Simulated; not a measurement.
**CH$_{5}$ClSn: molecular dynamics (part 1 of 3)**

CH$_{5}$ClSn, computed with RKS PBE/def2-SVP.

It belongs to a series of runs on one base structure; here: dynamics from the highest image of the converged band. Figures and captions count atoms from 1; the log counts them from 0 in places.

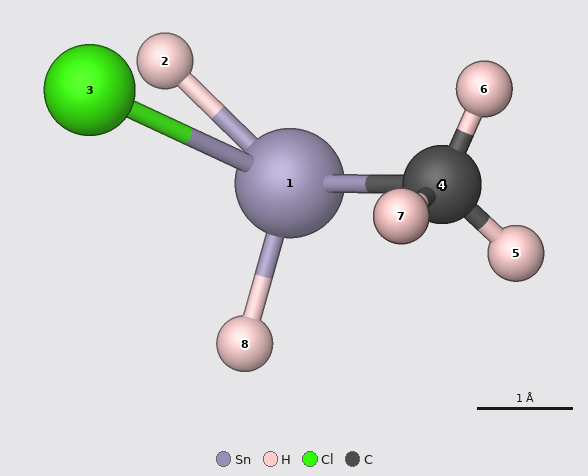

*The starting structure (ball-and-stick view, seen at a tilt; atoms are numbered from 1 in the order of the input). Sticks mark near contacts.*

### The input
```yaml
crystal:
  periodic: [false, false, false]
  atoms:
    - { symbol: Sn, position_ang: [-0.414317, -0.047868, 0.457957] }
    - { symbol: H, position_ang: [1.018446, -0.08351, 1.610952] }
    - { symbol: Cl, position_ang: [2.304244, 0.174026, 0.519592] }
    - { symbol: C, position_ang: [-0.999754, 1.734469, -0.664423] }
    - { symbol: H, position_ang: [-2.005103, 1.572489, -1.100405] }
    - { symbol: H, position_ang: [-1.010342, 2.626577, -0.011686] }
    - { symbol: H, position_ang: [-0.27174, 1.878384, -1.486633] }
    - { symbol: H, position_ang: [-0.583933, -1.349065, -0.711753] }
basis:
  gaussian: { orbitals: def2-SVP }
hamiltonian:
  xc: pbe
md:
  timestep: 0.5
  n_steps: 200
  ensemble: nve
  temperature: 100.0
  initial_velocities: maxwell_boltzmann
  seed: 4562
```

Hardware: 1 thread of Arm Neoverse V2, 24 GiB of memory available, shared host.

Run as:
```bash
dft run input.yaml --threads 1 --pin off --max-ram 2048MiB --backend cpu --events-out ev --progress --plain --runs-dir out
```

### The program's output
```
Engine: dft, aarch64-unknown-linux-gnu
Functional definition: PBE
  parameter kappa = 0.804
  parameter beta = 0.06672455060314922
  exchange = pbe_x(kappa = kappa, mu = beta*pi^2/3)
  correlation = pbe_c(beta = beta)
934 factors; their error is unknown
mean field evaluation 1: about -19452.0176 eV, gradient 5.5e1 eV
mean field evaluation 2: about -19431.4611 eV, gradient 8.8e1 eV
mean field evaluation 4: about -19458.7844 eV, gradient 1.6e1 eV
mean field evaluation 8: about -19459.8851 eV, gradient 2.7e-1 eV
mean field evaluation 16: about -19459.8583 eV, gradient 1.0e-4 eV
mean field -19459.85827344 eV, -715.1366011834 hartree, gradient 2.7e-5 eV, S^2 0.000000; 0 other end points of the search recorded, 0 dependent functions left out
the calculation of the forces begins
reference -19459.85830976 eV, -715.1366025178 hartree; 25, 25 occupied and 58, 58 virtual orbitals, 934 factors
md step     0: t =     0.00 fs  T =   100.0 K  F+E_penalty+E_count = -19459.85827344 eV  E_kin = 0.077556 eV  conserved = -19459.78071744 eV  (27 SCF iters)
these checks for a lower state are left out or cut short: starts, cluster_reference, orbital_swaps, neighbouring_geometries, increment
934 factors; their error is unknown
mean field -19459.85721249 eV, -715.1365621941 hartree, gradient 1.5e-5 eV, S^2 0.000000; 0 other end points of the search recorded, 0 dependent functions left out
the calculation of the forces begins
reference -19459.85724880 eV, -715.1365635284 hartree; 25, 25 occupied and 58, 58 virtual orbitals, 934 factors
md step     1: t =     0.50 fs  T =    98.6 K  F+E_penalty+E_count = -19459.85721249 eV  E_kin = 0.076506 eV  conserved = -19459.78070639 eV  (31 SCF iters)
[... from here on the SCF iterations and repeated set-up lines of each step are left out, up to the last step ...]
md step     2: t =     1.00 fs  T =    95.5 K  F+E_penalty+E_count = -19459.85475897 eV  E_kin = 0.074080 eV  conserved = -19459.78067911 eV  (31 SCF iters)
md step     3: t =     1.50 fs  T =    91.1 K  F+E_penalty+E_count = -19459.85133558 eV  E_kin = 0.070692 eV  conserved = -19459.78064344 eV  (30 SCF iters)
md step     4: t =     2.00 fs  T =    86.3 K  F+E_penalty+E_count = -19459.84750072 eV  E_kin = 0.066892 eV  conserved = -19459.78060836 eV  (31 SCF iters)
md step     5: t =     2.50 fs  T =    81.5 K  F+E_penalty+E_count = -19459.84380599 eV  E_kin = 0.063224 eV  conserved = -19459.78058192 eV  (23 SCF iters)
md step     6: t =     3.00 fs  T =    77.5 K  F+E_penalty+E_count = -19459.84066838 eV  E_kin = 0.060099 eV  conserved = -19459.78056936 eV  (23 SCF iters)
md step     7: t =     3.50 fs  T =    74.4 K  F+E_penalty+E_count = -19459.83828762 eV  E_kin = 0.057716 eV  conserved = -19459.78057182 eV  (24 SCF iters)
md step     8: t =     4.00 fs  T =    72.3 K  F+E_penalty+E_count = -19459.83662626 eV  E_kin = 0.056040 eV  conserved = -19459.78058661 eV  (23 SCF iters)
md step     9: t =     4.50 fs  T =    70.7 K  F+E_penalty+E_count = -19459.83545321 eV  E_kin = 0.054845 eV  conserved = -19459.78060773 eV  (24 SCF iters)
md step    10: t =     5.00 fs  T =    69.4 K  F+E_penalty+E_count = -19459.83444001 eV  E_kin = 0.053813 eV  conserved = -19459.78062730 eV  (23 SCF iters)
md step    11: t =     5.50 fs  T =    67.9 K  F+E_penalty+E_count = -19459.83328519 eV  E_kin = 0.052647 eV  conserved = -19459.78063778 eV  (23 SCF iters)
md step    12: t =     6.00 fs  T =    66.0 K  F+E_penalty+E_count = -19459.83183191 eV  E_kin = 0.051197 eV  conserved = -19459.78063444 eV  (24 SCF iters)
md step    13: t =     6.50 fs  T =    63.9 K  F+E_penalty+E_count = -19459.83014000 eV  E_kin = 0.049523 eV  conserved = -19459.78061748 eV  (30 SCF iters)
md step    14: t =     7.00 fs  T =    61.7 K  F+E_penalty+E_count = -19459.82848100 eV  E_kin = 0.047888 eV  conserved = -19459.78059255 eV  (29 SCF iters)
md step    15: t =     7.50 fs  T =    60.2 K  F+E_penalty+E_count = -19459.82724707 eV  E_kin = 0.046678 eV  conserved = -19459.78056951 eV  (30 SCF iters)
md step    16: t =     8.00 fs  T =    59.6 K  F+E_penalty+E_count = -19459.82679792 eV  E_kin = 0.046239 eV  conserved = -19459.78055858 eV  (30 SCF iters)
md step    17: t =     8.50 fs  T =    60.3 K  F+E_penalty+E_count = -19459.82730212 eV  E_kin = 0.046736 eV  conserved = -19459.78056613 eV  (30 SCF iters)
md step    18: t =     9.00 fs  T =    62.0 K  F+E_penalty+E_count = -19459.82863985 eV  E_kin = 0.048048 eV  conserved = -19459.78059154 eV  (30 SCF iters)
md step    19: t =     9.50 fs  T =    64.2 K  F+E_penalty+E_count = -19459.83041253 eV  E_kin = 0.049785 eV  conserved = -19459.78062728 eV  (28 SCF iters)
md step    20: t =    10.00 fs  T =    66.3 K  F+E_penalty+E_count = -19459.83205914 eV  E_kin = 0.051397 eV  conserved = -19459.78066203 eV  (30 SCF iters)
md step    21: t =    10.50 fs  T =    67.5 K  F+E_penalty+E_count = -19459.83303186 eV  E_kin = 0.052347 eV  conserved = -19459.78068519 eV  (30 SCF iters)
md step    22: t =    11.00 fs  T =    67.4 K  F+E_penalty+E_count = -19459.83296137 eV  E_kin = 0.052271 eV  conserved = -19459.78069064 eV  (30 SCF iters)
md step    23: t =    11.50 fs  T =    65.9 K  F+E_penalty+E_count = -19459.83175416 eV  E_kin = 0.051076 eV  conserved = -19459.78067831 eV  (30 SCF iters)
md step    24: t =    12.00 fs  T =    63.1 K  F+E_penalty+E_count = -19459.82959632 eV  E_kin = 0.048943 eV  conserved = -19459.78065327 eV  (30 SCF iters)
md step    25: t =    12.50 fs  T =    59.6 K  F+E_penalty+E_count = -19459.82687626 eV  E_kin = 0.046253 eV  conserved = -19459.78062344 eV  (23 SCF iters)
md step    26: t =    13.00 fs  T =    56.0 K  F+E_penalty+E_count = -19459.82406120 eV  E_kin = 0.043464 eV  conserved = -19459.78059694 eV  (23 SCF iters)
md step    27: t =    13.50 fs  T =    52.9 K  F+E_penalty+E_count = -19459.82156886 eV  E_kin = 0.040989 eV  conserved = -19459.78057995 eV  (23 SCF iters)
md step    28: t =    14.00 fs  T =    50.4 K  F+E_penalty+E_count = -19459.81966862 eV  E_kin = 0.039093 eV  conserved = -19459.78057553 eV  (23 SCF iters)
md step    29: t =    14.50 fs  T =    48.8 K  F+E_penalty+E_count = -19459.81843249 eV  E_kin = 0.037849 eV  conserved = -19459.78058316 eV  (24 SCF iters)
md step    30: t =    15.00 fs  T =    47.9 K  F+E_penalty+E_count = -19459.81774283 eV  E_kin = 0.037144 eV  conserved = -19459.78059911 eV  (24 SCF iters)
md step    31: t =    15.50 fs  T =    47.4 K  F+E_penalty+E_count = -19459.81735155 eV  E_kin = 0.036734 eV  conserved = -19459.78061738 eV  (23 SCF iters)
md step    32: t =    16.00 fs  T =    46.9 K  F+E_penalty+E_count = -19459.81697568 eV  E_kin = 0.036345 eV  conserved = -19459.78063110 eV  (23 SCF iters)
md step    33: t =    16.50 fs  T =    46.1 K  F+E_penalty+E_count = -19459.81640592 eV  E_kin = 0.035771 eV  conserved = -19459.78063447 eV  (30 SCF iters)
md step    34: t =    17.00 fs  T =    45.1 K  F+E_penalty+E_count = -19459.81559774 eV  E_kin = 0.034973 eV  conserved = -19459.78062453 eV  (31 SCF iters)
md step    35: t =    17.50 fs  T =    44.0 K  F+E_penalty+E_count = -19459.81471427 eV  E_kin = 0.034111 eV  conserved = -19459.78060303 eV  (31 SCF iters)
md step    36: t =    18.00 fs  T =    43.2 K  F+E_penalty+E_count = -19459.81409737 eV  E_kin = 0.033521 eV  conserved = -19459.78057633 eV  (31 SCF iters)
md step    37: t =    18.50 fs  T =    43.3 K  F+E_penalty+E_count = -19459.81416673 eV  E_kin = 0.033613 eV  conserved = -19459.78055371 eV  (30 SCF iters)
md step    38: t =    19.00 fs  T =    44.8 K  F+E_penalty+E_count = -19459.81527574 eV  E_kin = 0.034732 eV  conserved = -19459.78054406 eV  (30 SCF iters)
md step    39: t =    19.50 fs  T =    47.7 K  F+E_penalty+E_count = -19459.81757629 eV  E_kin = 0.037025 eV  conserved = -19459.78055143 eV  (30 SCF iters)
md step    40: t =    20.00 fs  T =    52.1 K  F+E_penalty+E_count = -19459.82095204 eV  E_kin = 0.040378 eV  conserved = -19459.78057404 eV  (28 SCF iters)
md step    41: t =    20.50 fs  T =    57.3 K  F+E_penalty+E_count = -19459.82504802 eV  E_kin = 0.044444 eV  conserved = -19459.78060437 eV  (30 SCF iters)
md step    42: t =    21.00 fs  T =    62.9 K  F+E_penalty+E_count = -19459.82938804 eV  E_kin = 0.048756 eV  conserved = -19459.78063231 eV  (30 SCF iters)
md step    43: t =    21.50 fs  T =    68.2 K  F+E_penalty+E_count = -19459.83353084 eV  E_kin = 0.052882 eV  conserved = -19459.78064933 eV  (30 SCF iters)
md step    44: t =    22.00 fs  T =    72.9 K  F+E_penalty+E_count = -19459.83720358 eV  E_kin = 0.056552 eV  conserved = -19459.78065137 eV  (30 SCF iters)
md step    45: t =    22.50 fs  T =    77.0 K  F+E_penalty+E_count = -19459.84036733 eV  E_kin = 0.059728 eV  conserved = -19459.78063950 eV  (29 SCF iters)
md step    46: t =    23.00 fs  T =    80.7 K  F+E_penalty+E_count = -19459.84320190 eV  E_kin = 0.062583 eV  conserved = -19459.78061879 eV  (29 SCF iters)
md step    47: t =    23.50 fs  T =    84.4 K  F+E_penalty+E_count = -19459.84602751 eV  E_kin = 0.065431 eV  conserved = -19459.78059626 eV  (29 SCF iters)
md step    48: t =    24.00 fs  T =    88.5 K  F+E_penalty+E_count = -19459.84919668 eV  E_kin = 0.068619 eV  conserved = -19459.78057811 eV  (29 SCF iters)
md step    49: t =    24.50 fs  T =    93.4 K  F+E_penalty+E_count = -19459.85299378 eV  E_kin = 0.072425 eV  conserved = -19459.78056893 eV  (30 SCF iters)
md step    50: t =    25.00 fs  T =    99.3 K  F+E_penalty+E_count = -19459.85756483 eV  E_kin = 0.076995 eV  conserved = -19459.78057013 eV  (29 SCF iters)
md step    51: t =    25.50 fs  T =   106.1 K  F+E_penalty+E_count = -19459.86289318 eV  E_kin = 0.082313 eV  conserved = -19459.78058045 eV  (30 SCF iters)
md step    52: t =    26.00 fs  T =   113.8 K  F+E_penalty+E_count = -19459.86881987 eV  E_kin = 0.088224 eV  conserved = -19459.78059632 eV  (30 SCF iters)
md step    53: t =    26.50 fs  T =   121.8 K  F+E_penalty+E_count = -19459.87510153 eV  E_kin = 0.094489 eV  conserved = -19459.78061250 eV  (30 SCF iters)
md step    54: t =    27.00 fs  T =   130.1 K  F+E_penalty+E_count = -19459.88149217 eV  E_kin = 0.100868 eV  conserved = -19459.78062422 eV  (29 SCF iters)
md step    55: t =    27.50 fs  T =   138.2 K  F+E_penalty+E_count = -19459.88782435 eV  E_kin = 0.107197 eV  conserved = -19459.78062781 eV  (29 SCF iters)
md step    56: t =    28.00 fs  T =   146.3 K  F+E_penalty+E_count = -19459.89406692 eV  E_kin = 0.113444 eV  conserved = -19459.78062287 eV  (28 SCF iters)
md step    57: t =    28.50 fs  T =   154.4 K  F+E_penalty+E_count = -19459.90033109 eV  E_kin = 0.119718 eV  conserved = -19459.78061354 eV  (29 SCF iters)
md step    58: t =    29.00 fs  T =   162.7 K  F+E_penalty+E_count = -19459.90680895 eV  E_kin = 0.126202 eV  conserved = -19459.78060738 eV  (29 SCF iters)
md step    59: t =    29.50 fs  T =   171.5 K  F+E_penalty+E_count = -19459.91365456 eV  E_kin = 0.133040 eV  conserved = -19459.78061408 eV  (29 SCF iters)
md step    60: t =    30.00 fs  T =   180.8 K  F+E_penalty+E_count = -19459.92084053 eV  E_kin = 0.140200 eV  conserved = -19459.78064090 eV  (27 SCF iters)
md step    61: t =    30.50 fs  T =   190.0 K  F+E_penalty+E_count = -19459.92805082 eV  E_kin = 0.147361 eV  conserved = -19459.78068970 eV  (29 SCF iters)
md step    62: t =    31.00 fs  T =   198.4 K  F+E_penalty+E_count = -19459.93466246 eV  E_kin = 0.153910 eV  conserved = -19459.78075285 eV  (28 SCF iters)
md step    63: t =    31.50 fs  T =   205.1 K  F+E_penalty+E_count = -19459.93985490 eV  E_kin = 0.159038 eV  conserved = -19459.78081647 eV  (29 SCF iters)
md step    64: t =    32.00 fs  T =   208.8 K  F+E_penalty+E_count = -19459.94282814 eV  E_kin = 0.161966 eV  conserved = -19459.78086174 eV  (29 SCF iters)
md step    65: t =    32.50 fs  T =   209.2 K  F+E_penalty+E_count = -19459.94308683 eV  E_kin = 0.162217 eV  conserved = -19459.78087023 eV  (27 SCF iters)
md step    66: t =    33.00 fs  T =   206.1 K  F+E_penalty+E_count = -19459.94071121 eV  E_kin = 0.159882 eV  conserved = -19459.78082968 eV  (28 SCF iters)
md step    67: t =    33.50 fs  T =   200.9 K  F+E_penalty+E_count = -19459.93652571 eV  E_kin = 0.155786 eV  conserved = -19459.78074009 eV  (27 SCF iters)
md step    68: t =    34.00 fs  T =   195.3 K  F+E_penalty+E_count = -19459.93207581 eV  E_kin = 0.151458 eV  conserved = -19459.78061816 eV  (27 SCF iters)
md step    69: t =    34.50 fs  T =   191.9 K  F+E_penalty+E_count = -19459.92935424 eV  E_kin = 0.148858 eV  conserved = -19459.78049625 eV  (28 SCF iters)
md step    70: t =    35.00 fs  T =   193.3 K  F+E_penalty+E_count = -19459.93029514 eV  E_kin = 0.149880 eV  conserved = -19459.78041477 eV  (28 SCF iters)
md step    71: t =    35.50 fs  T =   200.8 K  F+E_penalty+E_count = -19459.93616508 eV  E_kin = 0.155759 eV  conserved = -19459.78040647 eV  (28 SCF iters)
md step    72: t =    36.00 fs  T =   214.8 K  F+E_penalty+E_count = -19459.94707863 eV  E_kin = 0.166597 eV  conserved = -19459.78048149 eV  (28 SCF iters)
md step    73: t =    36.50 fs  T =   233.7 K  F+E_penalty+E_count = -19459.96185630 eV  E_kin = 0.181235 eV  conserved = -19459.78062154 eV  (28 SCF iters)
md step    74: t =    37.00 fs  T =   254.7 K  F+E_penalty+E_count = -19459.97830727 eV  E_kin = 0.197520 eV  conserved = -19459.78078729 eV  (29 SCF iters)
md step    75: t =    37.50 fs  T =   274.5 K  F+E_penalty+E_count = -19459.99382687 eV  E_kin = 0.212892 eV  conserved = -19459.78093501 eV  (28 SCF iters)
md step    76: t =    38.00 fs  T =   290.2 K  F+E_penalty+E_count = -19460.00606965 eV  E_kin = 0.225039 eV  conserved = -19459.78103114 eV  (28 SCF iters)
md step    77: t =    38.50 fs  T =   299.7 K  F+E_penalty+E_count = -19460.01347096 eV  E_kin = 0.232410 eV  conserved = -19459.78106104 eV  (28 SCF iters)
md step    78: t =    39.00 fs  T =   302.3 K  F+E_penalty+E_count = -19460.01549153 eV  E_kin = 0.234464 eV  conserved = -19459.78102738 eV  (28 SCF iters)
md step    79: t =    39.50 fs  T =   298.7 K  F+E_penalty+E_count = -19460.01258969 eV  E_kin = 0.231644 eV  conserved = -19459.78094553 eV  (27 SCF iters)
md step    80: t =    40.00 fs  T =   290.3 K  F+E_penalty+E_count = -19460.00599614 eV  E_kin = 0.225160 eV  conserved = -19459.78083620 eV  (28 SCF iters)
md step    81: t =    40.50 fs  T =   279.4 K  F+E_penalty+E_count = -19459.99739447 eV  E_kin = 0.216674 eV  conserved = -19459.78072022 eV  (29 SCF iters)
md step    82: t =    41.00 fs  T =   268.2 K  F+E_penalty+E_count = -19459.98859481 eV  E_kin = 0.207981 eV  conserved = -19459.78061418 eV  (29 SCF iters)
md step    83: t =    41.50 fs  T =   258.8 K  F+E_penalty+E_count = -19459.98126604 eV  E_kin = 0.200737 eV  conserved = -19459.78052939 eV  (29 SCF iters)
md step    84: t =    42.00 fs  T =   253.1 K  F+E_penalty+E_count = -19459.97675616 eV  E_kin = 0.196286 eV  conserved = -19459.78047056 eV  (29 SCF iters)
md step    85: t =    42.50 fs  T =   252.2 K  F+E_penalty+E_count = -19459.97600514 eV  E_kin = 0.195566 eV  conserved = -19459.78043894 eV  (29 SCF iters)
md step    86: t =    43.00 fs  T =   256.7 K  F+E_penalty+E_count = -19459.97951710 eV  E_kin = 0.199082 eV  conserved = -19459.78043506 eV  (28 SCF iters)
md step    87: t =    43.50 fs  T =   266.8 K  F+E_penalty+E_count = -19459.98734894 eV  E_kin = 0.206888 eV  conserved = -19459.78046120 eV  (27 SCF iters)
md step    88: t =    44.00 fs  T =   281.8 K  F+E_penalty+E_count = -19459.99907826 eV  E_kin = 0.218556 eV  conserved = -19459.78052224 eV  (28 SCF iters)
```

Cost: the PBE/def2-SVP dynamics run behind this (8 atoms in its input) took 6.4 min (wall time) on one thread of Arm Neoverse V2. The machine was shared with other jobs. The program was a development build.
